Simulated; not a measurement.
BH5N2 (SMILES BNN)

Input

```
basis:
  gaussian:
    orbitals: def2-TZVPD
crystal:
  periodic: [false, false, false]
  atoms:
    - {symbol: B, position_ang: [-1.174649, 1.983301, 0.313519]}
    - {symbol: N, position_ang: [-0.170307, 1.296665, 0.980140]}
    - {symbol: "N", position_ang: [-0.256061, 0.634678, 2.233773]}
    - {symbol: H, position_ang: [-0.910812, 2.486860, -0.750780]}
    - {symbol: H, position_ang: [-2.272078, 2.055876, 0.814030]}
    - {symbol: H, position_ang: [0.765166, 1.214452, 0.592914]}
    - {symbol: H, position_ang: [-0.567385, 1.308612, 2.934634]}
    - {symbol: H, position_ang: [-0.988220, -0.074601, 2.175882]}
hamiltonian:
  xc: pbe0
output: {forces: true, orbitals: {seedname: orbitals}}
```

Launched as:

```sh
dft run input.yaml --threads 1 --pin off --max-ram 2610MiB --events-out events.jsonl --progress --plain --runs-dir runs
```

Geometry: B3LYP-D3(BJ)/def2-SVP.

Level of theory: isolated molecule in a Gaussian basis; Kohn-Sham density functional theory, functional PBE0.

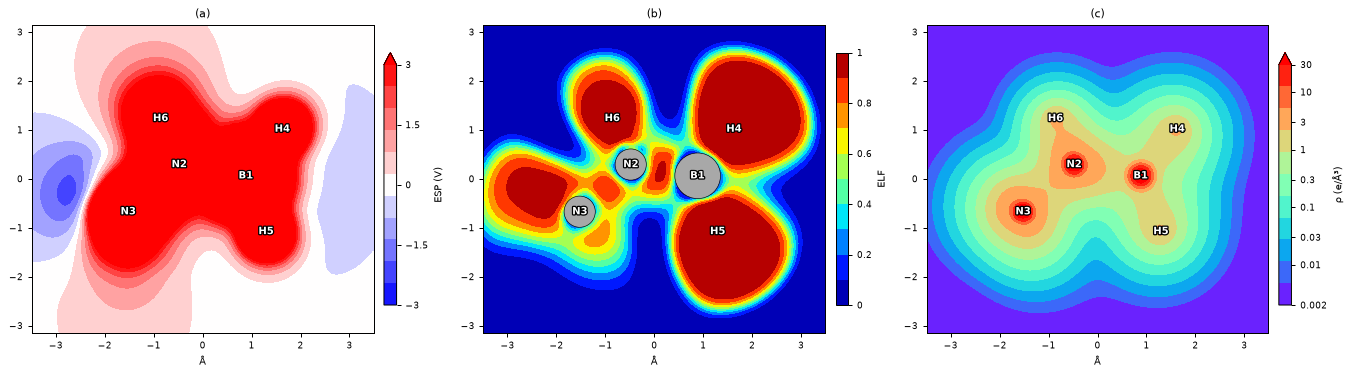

Figure 1. (a) electrostatic potential; (b) electron localisation function; (c) total electron density on the plane of atoms B1, N2 and H6. Grey discs cover the atomic cores in the ELF map.

Read the bonding off the picture.

Answer. Atoms in the plane: B, N and H. B–N (1.39 Å): ρ at the midpoint is about 2 e/Å³; the ELF peaks at about 0.90 between the atoms (a polar covalent bond). N–N (1.42 Å): ρ at the midpoint is about 2.1 e/Å³; the ELF peaks at about 0.90 between the atoms: a shared electron pair. N–H (1.02 Å): ρ at the midpoint is about 3 e/Å³; the ELF climbs to about 1 towards the hydrogen, as it does in any bond to H: an ordinary covalent bond to hydrogen. B–H (1.21 Å): ρ is about 1.2 e/Å³ halfway; the ELF climbs to about 1 towards the hydrogen (an ordinary covalent bond to hydrogen). The ELF also peaks beside N3, away from the bonds: lone-pair regions. In this plane, outside the dense part of the molecule, the potential is most negative (−2.1 V) near N3.

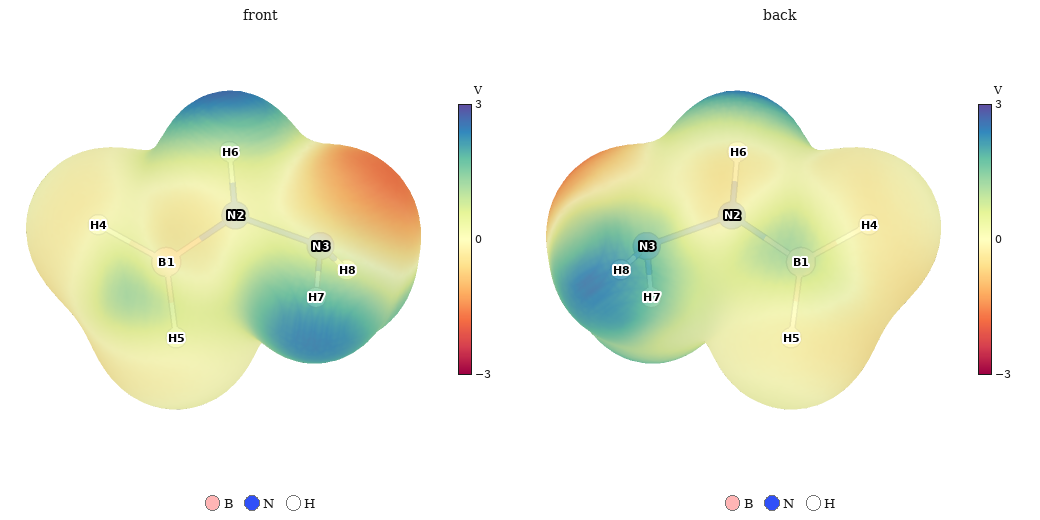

Figure 2. The electrostatic potential painted on the density surface at 0.004 e/bohr³, seen from the front and from behind; the colour scale runs from red (negative) to blue (positive).

Describe the electrostatic potential map.

Answer. The most negative region (about −1.7 V, or −39 kcal/mol for a unit charge) lies over N3, the most positive (about +2.6 V, or +60 kcal/mol for a unit charge) over H6 and H8. N3 is a likely acceptor of a hydrogen bond.

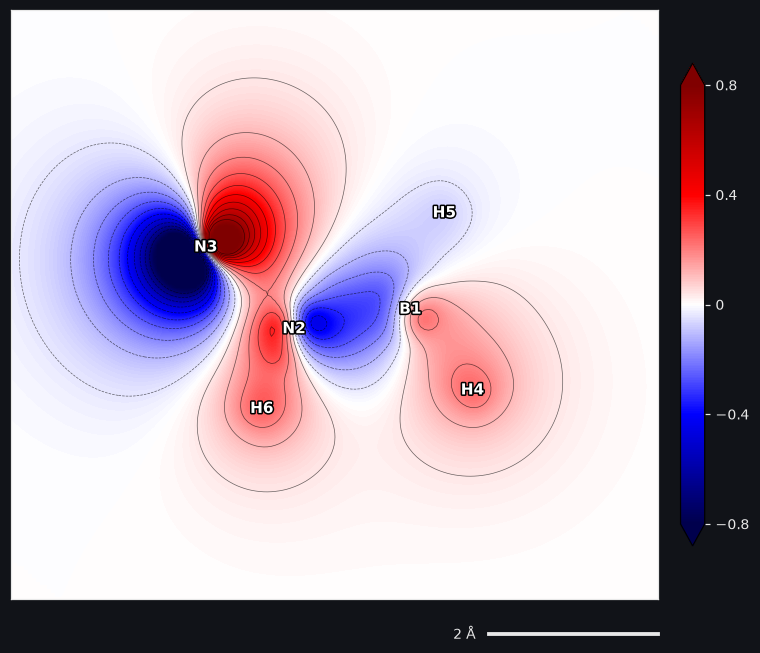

Figure 3. The HOMO on the plane of atoms H4, B1 and H5 (values in Å⁻³ᐟ²; the overall sign is arbitrary).

What is the character of this orbital?

Answer. It lies mainly on N3 (about 70 %) and N2 (about 10 %); largely a lone pair of N3. Its energy is −7.79 eV.

Time and hardware: the run behind this (8 atoms in its input) needed 4.2 s (wall time) on one thread of Arm Neoverse V2. The host was shared, and the program was a development build.
